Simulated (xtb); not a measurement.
## Run report: CH8N2PSi (charge +1), frequency calculation (part 1 of 2)

CH8N2PSi, charge +1, computed with GFN2-xTB (xtb 6.7.1).

The geometry was optimised with GFN2-xTB.

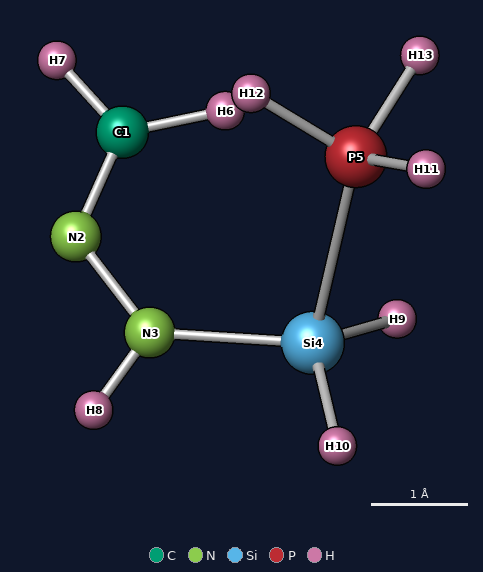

**Figure 1.** The structure as given in the input (ball-and-stick view, seen at a tilt; atoms are numbered from 1 in the order of the input).

Input file (struc.tmol)
```
$coord
     -0.766642991499      3.415661073000      1.411474237005  c
     -2.528000020479      1.933586667978      1.970209560274  n
     -2.921932328419     -0.250709964954      0.697989241392  n
     -1.333768698761     -1.570249025997     -1.821223552608  si
      2.907230259169     -1.578185875720     -0.327565126443  p
      0.548549699456      3.123887359358     -0.170642269054  h
     -0.565443851011      5.096572460854      2.535105390708  h
     -4.522246897058     -1.076482486893      1.362492535855  h
     -1.004937455815     -0.097358689941     -4.133095596214  h
     -1.967167101213     -4.238221060527     -1.892617405596  h
      4.273861295237     -3.794286599330     -0.455253920684  h
      3.237308721358     -1.023192210179      2.192970475844  h
      4.643189369034      0.058978352350     -1.369843570480  h
$end
```

File xcontrol
```
$hess
   sccacc=0.05
$end
```

Hardware: 1 thread of Intel Xeon @ 2.70GHz, 189 GiB of memory available, shared host.

Launch command:
```bash
xtb struc.tmol --hess -c 1 -I xcontrol --gfn 2 -P 1 > struc.out 2> xtb.err
```

What the program printed
```
* xtb version 6.7.1
   ID    Z sym.   atoms
    1    6 c      1
    2    7 n      2, 3
    3   14 si     4
    4   15 p      5
    5    1 h      6-13

           -------------------------------------------------
          |                Calculation Setup                |
           -------------------------------------------------

          program call               : xtb struc.tmol --hess -c 1 -I xcontrol --gfn 2 -P 1
          coordinate file            : struc.tmol
          omp threads                :                     1

           -------------------------------------------------
          |                 G F N 2 - x T B                 |
           -------------------------------------------------

      * Hamiltonian:
        H0-scaling (s, p, d)           1.850000    2.230000    2.230000
        zeta-weighting                 0.500000
      * Dispersion:
        s8                             2.700000
        a1                             0.520000
        a2                             5.000000
        s9                             5.000000
      * Repulsion:
        kExp                           1.500000    1.000000
        rExp                           1.000000
      * Coulomb:
        alpha                          2.000000
        third order                    shell-resolved
        anisotropic                    true
        a3                             3.000000
        a5                             4.000000
        cn-shift                       1.200000
        cn-exp                         4.000000
        max-rad                        5.000000

          ...................................................
          :                      SETUP                      :
          :.................................................:
          :  # basis functions                  40          :
          :  # atomic orbitals                  38          :
          :  # shells                           20          :
          :  # electrons                        30          :
          :  max. iterations                   250          :
          :  Hamiltonian                  GFN2-xTB          :
          :  restarted?                      false          :
          :  GBSA solvation                  false          :
          :  PC potential                    false          :
          :  electronic temp.          300.0000000     K    :
          :  accuracy                    1.0000000          :
          :  -> integral cutoff          0.2500000E+02      :
          :  -> integral neglect         0.1000000E-07      :
          :  -> SCF convergence          0.1000000E-05 Eh   :
          :  -> wf. convergence          0.1000000E-03 e    :
          :  Broyden damping             0.4000000          :
          :  net charge                          1          :
          :  unpaired electrons                  0          :
          ...................................................

 iter      E             dE          RMSdq      gap      omega  full diag
   1    -15.9521692 -0.159522E+02  0.636E+00    3.99       0.0  T
   2    -16.0138687 -0.616995E-01  0.375E+00    3.47       1.0  T
   3    -16.0177768 -0.390811E-02  0.266E+00    3.66       1.0  T
   4    -16.0381523 -0.203755E-01  0.108E+00    3.53       1.0  T
   5    -16.0381556 -0.334157E-05  0.701E-01    3.51       1.0  T
   6    -16.0386651 -0.509466E-03  0.213E-01    3.53       1.0  T
   7    -16.0386482  0.169257E-04  0.831E-02    3.53       1.0  T
   8    -16.0386708 -0.226624E-04  0.329E-02    3.55       1.0  T
   9    -16.0386734 -0.260628E-05  0.155E-02    3.54       1.8  T
  10    -16.0386740 -0.556813E-06  0.564E-03    3.54       4.9  T
  11    -16.0386741 -0.757020E-07  0.129E-03    3.54      21.6  T
  12    -16.0386741 -0.789151E-08  0.419E-04    3.54      66.2  T
  13    -16.0386741 -0.165336E-09  0.124E-04    3.54     223.2  T

   *** convergence criteria satisfied after 13 iterations ***

         #    Occupation            Energy/Eh            Energy/eV
      -------------------------------------------------------------
         1        2.0000           -0.9417749             -25.6270
       ...           ...                  ...                  ...
         9        2.0000           -0.6674022             -18.1609
        10        2.0000           -0.6653741             -18.1058
        11        2.0000           -0.6295289             -17.1304
        12        2.0000           -0.6213164             -16.9069
        13        2.0000           -0.6191443             -16.8478
        14        2.0000           -0.5570638             -15.1585
        15        2.0000           -0.5366152             -14.6020 (HOMO)
        16                         -0.4064748             -11.0607 (LUMO)
        17                         -0.4017966             -10.9334
        18                         -0.3890950             -10.5878
        19                         -0.3825615             -10.4100
        20                         -0.3571152              -9.7176
       ...                                ...                  ...
        38                          1.1130009              30.2863
      -------------------------------------------------------------
                  HL-Gap            0.1301404 Eh            3.5413 eV
             Fermi-level           -0.4715450 Eh          -12.8314 eV

 SCC (total)                   0 d,  0 h,  0 min,  0.009 sec
 SCC setup                      ...        0 min,  0.000 sec (  0.976%)
 Dispersion                     ...        0 min,  0.000 sec (  0.616%)
 classical contributions        ...        0 min,  0.000 sec (  0.204%)
 integral evaluation            ...        0 min,  0.001 sec ( 14.817%)
 iterations                     ...        0 min,  0.005 sec ( 53.347%)
 molecular gradient             ...        0 min,  0.003 sec ( 28.888%)
 printout                       ...        0 min,  0.000 sec (  1.059%)

         :::::::::::::::::::::::::::::::::::::::::::::::::::::
         ::                     SUMMARY                     ::
         :::::::::::::::::::::::::::::::::::::::::::::::::::::
         :: total energy             -15.858376613414 Eh    ::
         :: gradient norm              0.000040705673 Eh/a0 ::
         :: HOMO-LUMO gap              3.541299543355 eV    ::
         ::.................................................::
         :: SCC energy               -16.038649819188 Eh    ::
         :: -> isotropic ES            0.108969831522 Eh    ::
         :: -> anisotropic ES         -0.006315192222 Eh    ::
         :: -> anisotropic XC          0.013925443701 Eh    ::
         :: -> dispersion             -0.008265448995 Eh    ::
         :: repulsion energy           0.180273205774 Eh    ::
         :: add. restraining           0.000000000000 Eh    ::
         :: total charge               1.000000000000 e     ::
         :::::::::::::::::::::::::::::::::::::::::::::::::::::

           -------------------------------------------------
          |                Numerical Hessian                |
           -------------------------------------------------
step length          :   0.00500
SCC accuracy         :   0.05000
Hessian scale factor :   1.00000
frozen atoms in %    :   0.00000    0
RMS gradient         :   0.00004
estimated CPU  time      0.01 min

writing file <hessian>.

 projected vibrational frequencies (cm⁻¹)
eigval :       -0.00    -0.00    -0.00     0.00     0.00     0.00
eigval :       73.69   111.65   143.66   223.90   242.72   286.82
eigval :      307.83   335.81   437.02   491.93   528.06   589.45
eigval :      663.13   710.63   729.88   802.37   918.30   994.12
eigval :     1060.07  1067.95  1068.83  1115.14  1287.42  1367.67
eigval :     1722.17  2276.29  2366.80  2384.70  2434.72  2448.51
eigval :     2819.22  3137.35  3344.51
           -------------------------------------------------
          |                Property Printout                |
           -------------------------------------------------

    * Orbital Energies and Occupations

         #    Occupation            Energy/Eh            Energy/eV
      -------------------------------------------------------------
         1        2.0000           -0.9417751             -25.6270
       ...           ...                  ...                  ...
         3        2.0000           -0.8254123             -22.4606
         4        2.0000           -0.7788176             -21.1927
         5        2.0000           -0.7167731             -19.5044
         6        2.0000           -0.6945904             -18.9008
         7        2.0000           -0.6774656             -18.4348
         8        2.0000           -0.6714110             -18.2700
         9        2.0000           -0.6674025             -18.1609
        10        2.0000           -0.6653743             -18.1058
        11        2.0000           -0.6295297             -17.1304
        12        2.0000           -0.6213165             -16.9069
        13        2.0000           -0.6191445             -16.8478
        14        2.0000           -0.5570643             -15.1585
        15        2.0000           -0.5366152             -14.6020 (HOMO)
        16                         -0.4064751             -11.0607 (LUMO)
        17                         -0.4017968             -10.9334
        18                         -0.3890952             -10.5878
        19                         -0.3825619             -10.4100
        20                         -0.3571153              -9.7176
        21                         -0.3166397              -8.6162
        22                         -0.3095996              -8.4246
        23                         -0.2698378              -7.3427
        24                         -0.2326212              -6.3299
        25                         -0.1750569              -4.7635
        26                         -0.1499123              -4.0793
       ...                                ...                  ...
        38                          1.1130007              30.2863
      -------------------------------------------------------------
                  HL-Gap            0.1301402 Eh            3.5413 eV
             Fermi-level           -0.4715452 Eh          -12.8314 eV

     #   Z          covCN         q      C6AA      α(0)
     1   6 c        2.791    -0.008    28.209     8.700
     2   7 n        1.903    -0.099    23.945     7.255
     3   7 n        2.691    -0.177    24.840     7.402
     4  14 si       3.576     0.511    98.208    19.056
     5  15 p        3.835     0.084   156.536    22.475
     6   1 h        0.923     0.028     2.615     2.529
     7   1 h        0.926     0.106     1.734     2.059
     8   1 h        0.860     0.223     0.995     1.563
     9   1 h        0.919     0.024     2.672     2.557
    10   1 h        0.921     0.003     3.004     2.711
    11   1 h        0.977     0.111     1.685     2.028
    12   1 h        0.978     0.098     1.799     2.096
    13   1 h        0.977     0.097     1.806     2.100

 Mol. C6AA /au·bohr⁶  :       2363.233728
 Mol. C8AA /au·bohr⁸  :      83783.529907
 Mol. α(0) /au        :         82.531264

Wiberg/Mayer (AO) data.
largest (>0.10) Wiberg bond orders for each atom

 ---------------------------------------------------------------------------
     #   Z sym  total        # sym  WBO       # sym  WBO       # sym  WBO
```
